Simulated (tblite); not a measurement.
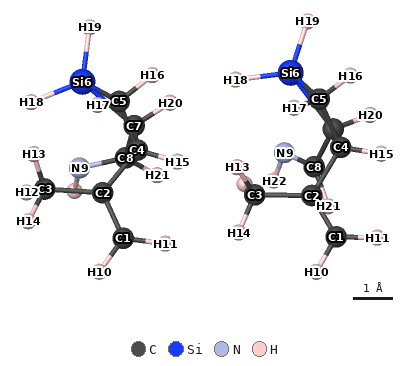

Two geometries of C$_{7}$H$_{13}$NSi, drawn at one scale. One is the start of a relaxation, the other its converged end. Style: ball-and-stick. Shown from a free direction.

Theory: tblite 0.8.0, GFN2-xTB geometry optimisation, gas phase. 

**Which of the two is the end point?**

The right one is the relaxed one. Over 182 geometry steps the energy falls by 26.1 kcal/mol. The atom that moves furthest after the best rigid fit is H21 (1.45 Å). Largest moves by element: H 1.45 Å, N 0.55 Å, C 0.48 Å, Si 0.26 Å. Some distances before and after: C5–Si6 1.826 → 1.917 Å, C4–C7 1.477 → 1.556 Å, C4–C5 1.486 → 1.550 Å, C8–N9 1.299 → 1.257 Å. Bond angles that change, for instance: N9–C8–H21 115.5° → 124.5°, C5–C4–C7 89.5° → 98.0°, C7–C8–H21 123.0° → 115.4°. Among other motions, torsion angles change about C7–C8 by about 55°, C2–C3 by about 20°.

Run time: the GFN2-xTB geometry optimisation behind this (22 atoms in its input) took 5.1 s of wall time on one thread of Intel Xeon at 2.5 GHz, with a peak memory of 0.18 GiB. The host was shared with other jobs, which can slow a run.
